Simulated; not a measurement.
# F3H2NZr: molecular dynamics

Purpose: to follow the molecule's vibrations and see whether its bonds hold. The start is relaxed first. Runs: 250 steps of 0.5 fs under a Nosé-Hoover thermostat at 300 K; 250 steps of 0.5 fs under a Nosé-Hoover thermostat at 400 K.

Method: RKS PBE0/def2-SVP.

## (1) The system as given

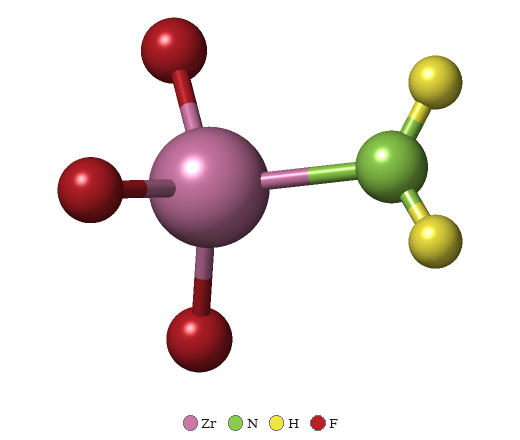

The starting structure, seen from a chosen angle (zirconium pink, nitrogen green, hydrogen yellow, fluorine red).

Structure file:

```xyz
7

Zr    0.0000    0.0000    0.0000
N     0.0000    0.0000    2.2100
H    -0.8770   -0.2713    2.7400
H     0.8770    0.2713    2.7400
F     1.8671    0.0000   -0.6593
F    -0.9326    1.6157   -0.6593
F    -0.9326   -1.6157   -0.6593
```

## (2) Relaxing the start

Input file input.yaml:

```yaml
crystal:
  periodic: [false, false, false]
  atoms:
    - { symbol: Zr, position_ang: [0.0, 0.0, 0.0] }
    - { symbol: "N", position_ang: [0.0, 0.0, 2.21] }
    - { symbol: H, position_ang: [-0.877, -0.2713, 2.74] }
    - { symbol: H, position_ang: [0.877, 0.2713, 2.74] }
    - { symbol: F, position_ang: [1.8671, 0.0, -0.6593] }
    - { symbol: F, position_ang: [-0.9326, 1.6157, -0.6593] }
    - { symbol: F, position_ang: [-0.9326, -1.6157, -0.6593] }
basis:
  gaussian: { orbitals: def2-SVP }
hamiltonian:
  xc: pbe0
relax:
  f_tol: 0.02
  max_steps: 40
```

Command:

```bash
$ dft run input.yaml --threads 2 --pin off --max-ram 3072MiB --backend cpu --events-out ev --progress --plain --runs-dir out
```

Output, cut to the lines that bear on the results:

```text
Warning: RAYON_NUM_THREADS=2 ignored (pool sized by the plan → 2); use --threads N
[...]
Functional definition: PBE0
[...]
1041 factors; integrals over basis functions are off by at most 3.1e-4 eV
[...]
mean field -10943.55472269 eV, -402.1682182510 hartree, gradient 3.7e-5 eV, S^2 0.000000; 0 other end points of the search recorded, 0 dependent functions left out
[...]
reference -10943.55478365 eV, -402.1682204913 hartree; 24, 24 occupied and 73, 73 virtual orbitals, 1041 factors
relax step   1: F+E_penalty+E_count = -10943.55472269 eV  Δ(F+E_penalty+E_count) = +0.000e0 eV  max|allowed force component| = 2.444e0 eV/Å  Δτ_max = 0.0000 Å  (28 SCF iters, accepted)
[...]
relax step   5: F+E_penalty+E_count = -10944.30143188 eV  Δ(F+E_penalty+E_count) = -7.687e-4 eV  max|allowed force component| = 6.936e-2 eV/Å  Δτ_max = 0.0098 Å  (32 SCF iters, accepted)
[...]
relax step   6: F+E_penalty+E_count = -10944.30152932 eV  Δ(F+E_penalty+E_count) = -9.743e-5 eV  max|allowed force component| = 6.192e-3 eV/Å  Δτ_max = 0.0045 Å  (23 SCF iters, accepted)
1041 factors; integrals over basis functions are off by at most 3.8e-4 eV
[...]
mean field -10944.30152932 eV, -402.1956628883 hartree, gradient 1.7e-5 eV, S^2 0.000000; 1 other end points of the search recorded, 0 dependent functions left out
[...]
reference -10944.30159015 eV, -402.1956651241 hartree; 24, 24 occupied and 73, 73 virtual orbitals, 1041 factors
Total energy: -10944.30159015 eV, -402.1956651241 hartree
Atom 0 at     0.017194    -0.012739     0.038785 Å, force     0.002088    -0.003565     0.006192 eV/Å
Atom 1 at     0.013137    -0.014764     2.052558 Å, force    -0.005027     0.005443    -0.005761 eV/Å
Atom 2 at    -0.781322    -0.243098     2.647908 Å, force    -0.001346    -0.002142     0.000326 eV/Å
Atom 3 at     0.797427     0.239497     2.650790 Å, force     0.004488    -0.000552     0.000533 eV/Å
Atom 4 at     1.836711     0.039293    -0.523977 Å, force     0.000348    -0.000547    -0.001153 eV/Å
Atom 5 at    -0.917050     1.527118    -0.596569 Å, force    -0.001067     0.002514     0.001014 eV/Å
Atom 6 at    -0.964196    -1.535306    -0.557395 Å, force     0.000516    -0.001151    -0.001151 eV/Å
Dipole moment:     0.051415    -0.029785     0.556239 e Å
```

Run time: 20 s. Hardware: 2 threads of Arm Neoverse V1, shared host; peak memory 0.21 GiB.

Step by step:

```tsv
step	energy from step 1 (eV)	largest force component (eV/Å)
1	0.0000	2.4444
2	-0.4728	3.7900
3	-0.7386	0.4730
4	-0.7459	0.1201
5	-0.7467	0.0694
6	-0.7468	0.0062
```

Step 1 is the start.

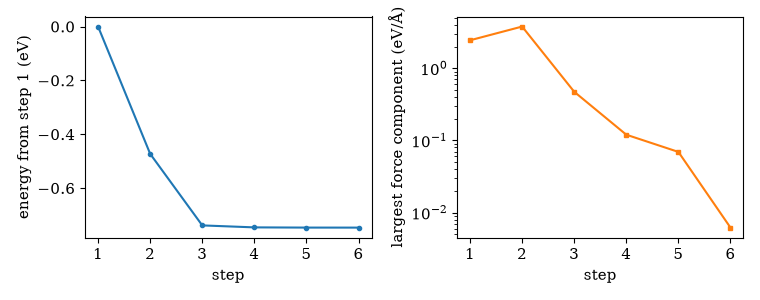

Energy and largest force along the relaxation.

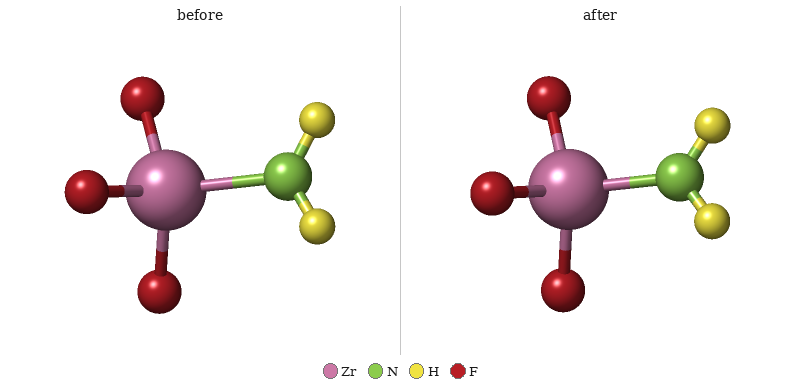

Before and after, at one scale.

After: Bond lengths: Zr1–N2 2.014 Å, N2–H3 1.019 Å, N2–H4 1.019 Å, Zr1–F5 1.905 Å, Zr1–F6 1.910 Å, Zr1–F7 1.907 Å. Angles: Zr1–N2–H3 125.9°, Zr1–N2–H4 125.8°, H3–N2–H4 108.3°, N2–Zr1–F5 107.3°, N2–Zr1–F6 109.4°, N2–Zr1–F7 108.1°, F5–Zr1–F6 110.3°, F5–Zr1–F7 114.9°, F6–Zr1–F7 106.7°.

## (3) Run 1

250 steps of 0.5 fs under a Nosé-Hoover thermostat at 300 K, from the relaxed start.

Input file input.yaml:

```yaml
crystal:
  periodic: [false, false, false]
  atoms:
    - { symbol: Zr, position_ang: [0.017194, -0.012739, 0.038785] }
    - { symbol: "N", position_ang: [0.013137, -0.014764, 2.052558] }
    - { symbol: H, position_ang: [-0.781322, -0.243098, 2.647908] }
    - { symbol: H, position_ang: [0.797427, 0.239497, 2.65079] }
    - { symbol: F, position_ang: [1.836711, 0.039293, -0.523977] }
    - { symbol: F, position_ang: [-0.91705, 1.527118, -0.596569] }
    - { symbol: F, position_ang: [-0.964196, -1.535306, -0.557395] }
basis:
  gaussian: { orbitals: def2-SVP }
hamiltonian:
  xc: pbe0
md:
  timestep: 0.5
  n_steps: 250
  ensemble: nvt_nose_hoover
  temperature: 300.0
  initial_velocities: maxwell_boltzmann
  seed: 691070
```

Command:

```bash
$ dft run input.yaml --threads 2 --pin off --max-ram 3072MiB --backend cpu --events-out ev --progress --plain --runs-dir out
```

Output, cut to the lines that bear on the results:

```text
Warning: RAYON_NUM_THREADS=2 ignored (pool sized by the plan → 2); use --threads N
[...]
[... 1 set-up line as earlier in the session ...]
[...]
1039 factors; integrals over basis functions are off by at most 3.1e-4 eV
[...]
mean field -10944.30153179 eV, -402.1956629792 hartree, gradient 5.9e-6 eV, S^2 0.000000; 0 other end points of the search recorded, 0 dependent functions left out
[...]
reference -10944.30159275 eV, -402.1956652196 hartree; 24, 24 occupied and 73, 73 virtual orbitals, 1039 factors
md step     0: t =     0.00 fs  T =   300.0 K  F+E_penalty+E_count = -10944.30153179 eV  E_kin = 0.193890 eV  conserved = -10944.10764179 eV  (29 SCF iters)
[...]
md step    18: t =     9.00 fs  T =   137.0 K  F+E_penalty+E_count = -10944.19596453 eV  E_kin = 0.088546 eV  conserved = -10944.10754280 eV  (25 SCF iters)
[...]
md step    36: t =    18.00 fs  T =   119.9 K  F+E_penalty+E_count = -10944.18437497 eV  E_kin = 0.077520 eV  conserved = -10944.10752746 eV  (25 SCF iters)
[...]
md step    54: t =    27.00 fs  T =   253.1 K  F+E_penalty+E_count = -10944.26803659 eV  E_kin = 0.163549 eV  conserved = -10944.10759627 eV  (32 SCF iters)
[...]
md step    72: t =    36.00 fs  T =    82.0 K  F+E_penalty+E_count = -10944.15468018 eV  E_kin = 0.052989 eV  conserved = -10944.10747244 eV  (24 SCF iters)
md step    73: t =    36.50 fs  T =    75.7 K  F+E_penalty+E_count = -10944.15057348 eV  E_kin = 0.048933 eV  conserved = -10944.10750131 eV  (23 SCF iters)
md step    74: t =    37.00 fs  T =    69.4 K  F+E_penalty+E_count = -10944.14642588 eV  E_kin = 0.044858 eV  conserved = -10944.10750475 eV  (23 SCF iters)
```

## (4) The log goes on: dynamics from the start

The log, continued, cut to the lines that bear on the results:

```text
md step    75: t =    37.50 fs  T =    63.0 K  F+E_penalty+E_count = -10944.14218014 eV  E_kin = 0.040711 eV  conserved = -10944.10747689 eV  (24 SCF iters)
[...]
md step    99: t =    49.50 fs  T =   198.9 K  F+E_penalty+E_count = -10944.22606347 eV  E_kin = 0.128557 eV  conserved = -10944.10755682 eV  (25 SCF iters)
[...]
md step   123: t =    61.50 fs  T =    56.1 K  F+E_penalty+E_count = -10944.12761425 eV  E_kin = 0.036262 eV  conserved = -10944.10739268 eV  (25 SCF iters)
[...]
md step   147: t =    73.50 fs  T =   232.3 K  F+E_penalty+E_count = -10944.23458886 eV  E_kin = 0.150152 eV  conserved = -10944.10755304 eV  (26 SCF iters)
[...]
md step   170: t =    85.00 fs  T =   128.9 K  F+E_penalty+E_count = -10944.15314545 eV  E_kin = 0.083337 eV  conserved = -10944.10740007 eV  (25 SCF iters)
md step   171: t =    85.50 fs  T =   120.6 K  F+E_penalty+E_count = -10944.14740387 eV  E_kin = 0.077949 eV  conserved = -10944.10741564 eV  (25 SCF iters)
```

## (5) More of the same log: dynamics from the start

The log, continued, cut to the lines that bear on the results:

```text
md step   172: t =    86.00 fs  T =   113.6 K  F+E_penalty+E_count = -10944.14252821 eV  E_kin = 0.073403 eV  conserved = -10944.10743425 eV  (24 SCF iters)
[...]
md step   191: t =    95.50 fs  T =   278.9 K  F+E_penalty+E_count = -10944.24036385 eV  E_kin = 0.180239 eV  conserved = -10944.10753348 eV  (25 SCF iters)
[...]
md step   210: t =   105.00 fs  T =   309.2 K  F+E_penalty+E_count = -10944.23902634 eV  E_kin = 0.199827 eV  conserved = -10944.10749606 eV  (25 SCF iters)
[...]
md step   229: t =   114.50 fs  T =   110.3 K  F+E_penalty+E_count = -10944.09938969 eV  E_kin = 0.071270 eV  conserved = -10944.10735611 eV  (25 SCF iters)
[...]
md step   248: t =   124.00 fs  T =   330.0 K  F+E_penalty+E_count = -10944.22937834 eV  E_kin = 0.213269 eV  conserved = -10944.10744181 eV  (32 SCF iters)
md step   249: t =   124.50 fs  T =   340.4 K  F+E_penalty+E_count = -10944.23510440 eV  E_kin = 0.220029 eV  conserved = -10944.10743270 eV  (29 SCF iters)
[...]
md step   250: t =   125.00 fs  T =   350.8 K  F+E_penalty+E_count = -10944.24077879 eV  E_kin = 0.226730 eV  conserved = -10944.10745471 eV  (29 SCF iters)
Total energy: -10944.24083956 eV, -402.1934325811 hartree
Atom 0 at    -0.002705     0.010034     0.058882 Å, force     0.072251    -0.302853    -0.563448 eV/Å
Atom 1 at    -0.050407    -0.082889     2.079456 Å, force    -0.137047    -0.650796    -0.274015 eV/Å
Atom 2 at    -0.389435    -0.923635     2.562891 Å, force    -0.040050     0.238280    -0.211365 eV/Å
Atom 3 at     0.484832     0.430759     2.758126 Å, force     0.264748     0.503393     0.354561 eV/Å
Atom 4 at     1.798747    -0.000280    -0.618727 Å, force    -0.423477     0.078837     0.291322 eV/Å
Atom 5 at    -0.832743     1.591329    -0.653186 Å, force     0.143711    -0.241918     0.256830 eV/Å
Atom 6 at    -0.872351    -1.593101    -0.523541 Å, force     0.119864     0.375057     0.146116 eV/Å
Dipole moment:     0.026403    -0.062407     0.621201 e Å
```

Wall time 11 min (2 threads of Arm Neoverse V1, shared host); peak memory 0.2 GiB.

## (6) Frames and traces

One step in 13; energies are changes from step 0:

```tsv
time (fs)	T (K)	potential energy change (meV/atom)	conserved energy change (meV/atom)
0.0	300	0.0	0.00
6.5	187	10.4	0.03
13.0	80	20.4	0.02
19.5	146	14.3	0.02
26.0	247	5.3	0.02
32.5	167	13.0	0.01
39.0	51	23.9	0.04
45.5	151	14.9	0.01
52.0	192	11.6	0.02
58.5	92	21.4	0.03
65.0	66	24.0	0.03
71.5	186	13.5	0.03
78.0	266	7.4	0.01
84.5	139	20.2	0.03
91.0	131	21.6	0.03
97.5	335	4.2	0.02
104.0	333	6.4	0.02
110.5	156	24.2	0.04
117.0	139	26.5	0.03
123.5	319	11.2	0.02
125.0	351	8.7	0.03
```

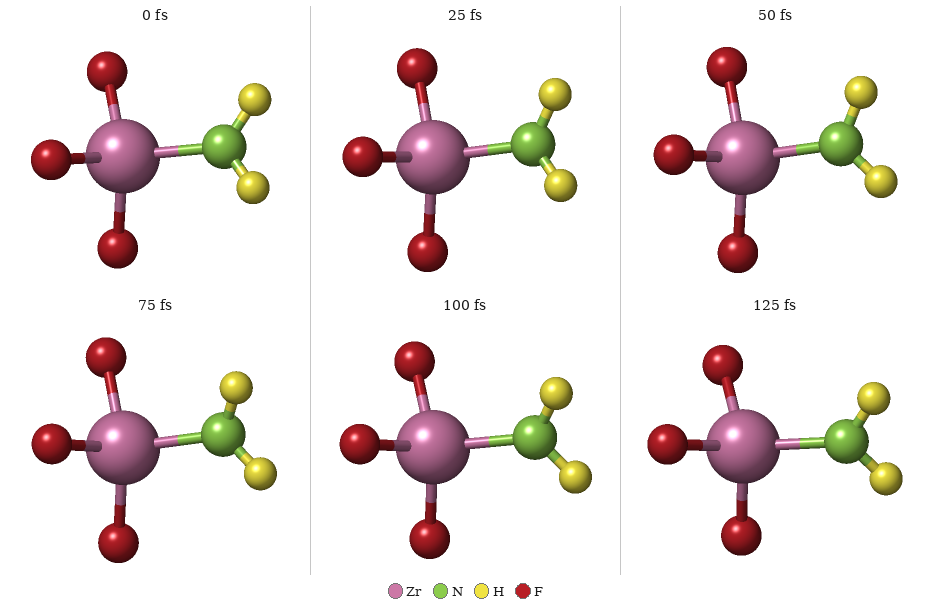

The system at six times, viewed from a chosen angle. Sticks join atoms within a bonding distance in each frame.

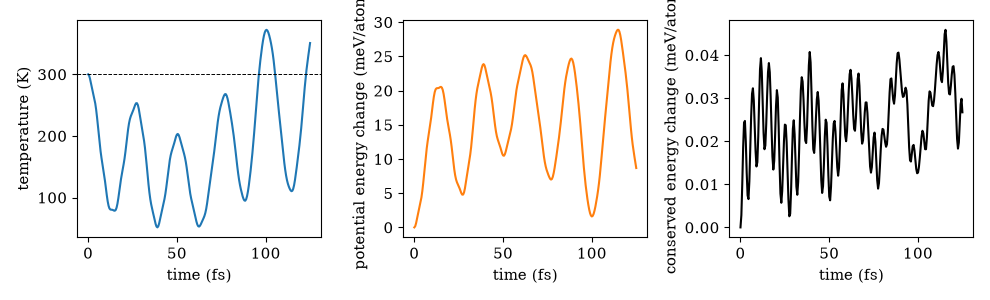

Traces against time; each panel has its own scale. The dashed line is the set temperature.

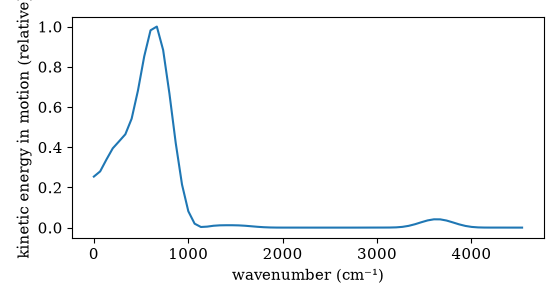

Power spectrum of the mass-weighted velocities; a run of 125 fs resolves no finer than about 530 cm⁻¹.

Maxima of the velocity power spectrum (cm⁻¹, relative height; resolution about 530 cm⁻¹): 670 (100).

## (7) Snapshots as a file

Extended XYZ, with forces in eV/Å:

```xyz
7
time_fs=15.5 T=80 dE=0.1431
Zr    0.014   -0.024    0.033    0.201   -0.941   -0.262
N     0.040   -0.005    2.072   -0.737    0.201   -0.240
H    -0.809   -0.111    2.654    0.522   -0.084   -0.397
H     0.728    0.480    2.648    0.123   -0.093   -0.059
F     1.883    0.098   -0.510   -1.208   -0.117    0.303
F    -0.892    1.550   -0.580    0.168   -0.337    0.118
F    -1.034   -1.592   -0.575    0.931    1.371    0.537
7
time_fs=31.0 T=201 dE=0.0684
Zr    0.014   -0.053    0.023   -0.112    0.983    0.310
N     0.037    0.041    2.013    0.211    0.010    0.160
H    -0.711   -0.220    2.636   -0.338   -0.163    0.319
H     0.765    0.497    2.556    0.073    0.025    0.043
F     1.819    0.145   -0.469    0.791   -0.108   -0.335
F    -0.853    1.541   -0.554   -0.150    0.117   -0.169
F    -1.016   -1.519   -0.542   -0.475   -0.863   -0.329
7
time_fs=47.0 T=174 dE=0.0899
Zr    0.013   -0.061    0.019   -0.108    0.829    0.399
N     0.021    0.073    2.013    0.557   -0.102   -0.079
H    -0.571   -0.400    2.677   -0.257   -0.096    0.388
H     0.820    0.498    2.492   -0.264   -0.034    0.045
F     1.827    0.180   -0.462    0.516   -0.182   -0.271
F    -0.827    1.543   -0.545   -0.199    0.204   -0.244
F    -1.041   -1.528   -0.539   -0.244   -0.619   -0.238
7
time_fs=62.5 T=53 dE=0.1763
Zr    0.009   -0.050    0.024    0.083   -0.666   -0.076
N     0.029    0.049    2.054   -0.169   -0.366   -0.047
H    -0.533   -0.439    2.770    0.242    0.258   -0.544
H     0.705    0.636    2.551   -0.073   -0.030   -0.115
F     1.887    0.191   -0.485   -1.311   -0.332    0.244
F    -0.823    1.564   -0.564    0.087   -0.263    0.013
F    -1.089   -1.604   -0.562    1.141    1.399    0.526
7
time_fs=78.0 T=266 dE=0.0518
Zr    0.006   -0.050    0.029   -0.029    0.452   -0.059
N     0.051    0.001    2.029   -0.470   -0.141    0.103
H    -0.596   -0.459    2.669    0.037   -0.107   -0.012
H     0.491    0.756    2.537    0.309    0.235    0.205
F     1.823    0.165   -0.489    0.188   -0.149   -0.174
F    -0.813    1.562   -0.586   -0.037   -0.051    0.012
F    -1.024   -1.546   -0.535    0.001   -0.239   -0.073
7
time_fs=94.0 T=223 dE=0.0948
Zr    0.003   -0.035    0.036   -0.109    1.092    0.505
N     0.030   -0.034    2.033    0.198    0.523    0.130
H    -0.545   -0.623    2.610   -0.263   -0.317    0.445
H     0.458    0.694    2.609   -0.038   -0.209   -0.018
F     1.781    0.116   -0.518    1.222   -0.022   -0.450
F    -0.808    1.556   -0.610   -0.224    0.340   -0.100
F    -0.957   -1.523   -0.518   -0.787   -1.407   -0.513
7
time_fs=109.5 T=182 dE=0.1516
Zr   -0.002    0.001    0.052    0.245   -1.437   -0.450
N    -0.021   -0.056    2.100    0.341    0.044   -0.356
H    -0.415   -0.834    2.642    0.051    0.274   -0.170
H     0.555    0.514    2.736   -0.351   -0.215   -0.316
F     1.848    0.061   -0.590   -1.282   -0.019    0.502
F    -0.825    1.581   -0.642    0.111   -0.181    0.218
F    -0.957   -1.628   -0.547    0.885    1.534    0.572
7
time_fs=125.0 T=351 dE=0.0608
Zr   -0.003    0.010    0.059    0.072   -0.303   -0.563
N    -0.050   -0.083    2.079   -0.137   -0.651   -0.274
H    -0.389   -0.924    2.563   -0.040    0.238   -0.211
H     0.485    0.431    2.758    0.265    0.503    0.355
F     1.799    0.000   -0.619   -0.423    0.079    0.291
F    -0.833    1.591   -0.653    0.144   -0.242    0.257
F    -0.872   -1.593   -0.523    0.120    0.375    0.146
```

On run 1: Against a set 300 K the second half averages 205 K with a spread of 90 K; 16 meV/atom has gone into potential energy, and a thermostat that acts over some 100 fs has not made it up in 125 fs. The conserved energy strays from its start by at most 0.05 meV/atom, 0.3 % of the mean kinetic energy, so a step of 0.5 fs is short enough over this time. The bonding pattern survives the run.

## (8) Run 2

250 steps of 0.5 fs under a Nosé-Hoover thermostat at 400 K, from the relaxed start.

Changes to input.yaml since step 3:

```diff
@@ -18,4 +18,5 @@
   ensemble: nvt_nose_hoover
-  temperature: 300.0
+  temperature: 400.0
   initial_velocities: maxwell_boltzmann
-  seed: 691070
+  seed: 567476
+  nose_hoover: { tau: 50.0, chain_length: 1 }
```

Command:

```bash
$ dft run input.yaml --threads 2 --pin off --max-ram 3072MiB --backend cpu --events-out ev --progress --plain --runs-dir out
```

Output, cut to the lines that bear on the results:

```text
Warning: RAYON_NUM_THREADS=2 ignored (pool sized by the plan → 2); use --threads N
[...]
[... 1 set-up line as earlier in the session ...]
[...]
1039 factors; integrals over basis functions are off by at most 3.1e-4 eV
[...]
mean field -10944.30153179 eV, -402.1956629792 hartree, gradient 5.9e-6 eV, S^2 0.000000; 0 other end points of the search recorded, 0 dependent functions left out
[...]
reference -10944.30159275 eV, -402.1956652196 hartree; 24, 24 occupied and 73, 73 virtual orbitals, 1039 factors
md step     0: t =     0.00 fs  T =   400.0 K  F+E_penalty+E_count = -10944.30153179 eV  E_kin = 0.258520 eV  conserved = -10944.04301179 eV  (29 SCF iters)
[...]
md step    18: t =     9.00 fs  T =   199.5 K  F+E_penalty+E_count = -10944.17097906 eV  E_kin = 0.128936 eV  conserved = -10944.04286513 eV  (32 SCF iters)
[...]
md step    36: t =    18.00 fs  T =   222.8 K  F+E_penalty+E_count = -10944.18217624 eV  E_kin = 0.143969 eV  conserved = -10944.04284598 eV  (31 SCF iters)
[...]
md step    54: t =    27.00 fs  T =   275.2 K  F+E_penalty+E_count = -10944.20418351 eV  E_kin = 0.177855 eV  conserved = -10944.04281696 eV  (32 SCF iters)
[...]
md step    72: t =    36.00 fs  T =   130.6 K  F+E_penalty+E_count = -10944.09946076 eV  E_kin = 0.084406 eV  conserved = -10944.04262921 eV  (32 SCF iters)
md step    73: t =    36.50 fs  T =   131.4 K  F+E_penalty+E_count = -10944.09958139 eV  E_kin = 0.084939 eV  conserved = -10944.04274280 eV  (32 SCF iters)
md step    74: t =    37.00 fs  T =   127.3 K  F+E_penalty+E_count = -10944.09641523 eV  E_kin = 0.082299 eV  conserved = -10944.04274611 eV  (32 SCF iters)
```

## (9) The log goes on: dynamics from the start

Output, continued, cut to the lines that bear on the results:

```text
md step    75: t =    37.50 fs  T =   118.4 K  F+E_penalty+E_count = -10944.08997216 eV  E_kin = 0.076504 eV  conserved = -10944.04261218 eV  (32 SCF iters)
[...]
md step    99: t =    49.50 fs  T =   267.6 K  F+E_penalty+E_count = -10944.16200373 eV  E_kin = 0.172925 eV  conserved = -10944.04254992 eV  (32 SCF iters)
[...]
md step   123: t =    61.50 fs  T =    69.5 K  F+E_penalty+E_count = -10944.00582009 eV  E_kin = 0.044899 eV  conserved = -10944.04223540 eV  (25 SCF iters)
[...]
md step   147: t =    73.50 fs  T =   492.2 K  F+E_penalty+E_count = -10944.22134281 eV  E_kin = 0.318137 eV  conserved = -10944.04245745 eV  (32 SCF iters)
[...]
md step   171: t =    85.50 fs  T =   187.7 K  F+E_penalty+E_count = -10943.95194435 eV  E_kin = 0.121321 eV  conserved = -10944.04187356 eV  (25 SCF iters)
md step   172: t =    86.00 fs  T =   184.7 K  F+E_penalty+E_count = -10943.94832521 eV  E_kin = 0.119385 eV  conserved = -10944.04181670 eV  (25 SCF iters)
```

## (10) The log goes on: dynamics from the start

The log, continued, cut to the lines that bear on the results:

```text
md step   173: t =    86.50 fs  T =   191.0 K  F+E_penalty+E_count = -10943.95085583 eV  E_kin = 0.123474 eV  conserved = -10944.04191171 eV  (24 SCF iters)
[...]
md step   192: t =    96.00 fs  T =   602.8 K  F+E_penalty+E_count = -10944.15655795 eV  E_kin = 0.389615 eV  conserved = -10944.04198288 eV  (32 SCF iters)
[...]
md step   211: t =   105.50 fs  T =   662.5 K  F+E_penalty+E_count = -10944.07855808 eV  E_kin = 0.428153 eV  conserved = -10944.04177408 eV  (31 SCF iters)
[...]
md step   230: t =   115.00 fs  T =   491.3 K  F+E_penalty+E_count = -10943.90274773 eV  E_kin = 0.317525 eV  conserved = -10944.04133478 eV  (32 SCF iters)
[...]
md step   249: t =   124.50 fs  T =   763.7 K  F+E_penalty+E_count = -10944.00450643 eV  E_kin = 0.493566 eV  conserved = -10944.04126541 eV  (32 SCF iters)
[...]
md step   250: t =   125.00 fs  T =   748.9 K  F+E_penalty+E_count = -10943.99204600 eV  E_kin = 0.484018 eV  conserved = -10944.04147341 eV  (30 SCF iters)
Total energy: -10943.99210616 eV, -402.1842917972 hartree
Atom 0 at    -0.044908    -0.062436     0.072013 Å, force     1.169532     2.294141    -0.060540 eV/Å
Atom 1 at     0.152325     0.073087     2.108004 Å, force    -1.713913    -1.585485    -1.082242 eV/Å
Atom 2 at    -0.547997    -0.370808     2.711515 Å, force     0.094631    -0.436785    -0.209086 eV/Å
Atom 3 at     0.439883     0.811373     2.684549 Å, force     1.124376     1.705338     0.783311 eV/Å
Atom 4 at     1.737474     0.135032    -0.571572 Å, force    -0.225453    -0.273666     0.111400 eV/Å
Atom 5 at    -0.701256     1.627563    -0.646225 Å, force     0.038211    -1.042631     0.485215 eV/Å
Atom 6 at    -0.878597    -1.581202    -0.665733 Å, force    -0.487384    -0.660912    -0.028059 eV/Å
Dipole moment:    -0.296358    -0.152555     0.638310 e Å
```

It took 12 min on 2 threads of Arm Neoverse V1, shared host; peak memory 0.2 GiB.

[end of part 1 of 2]
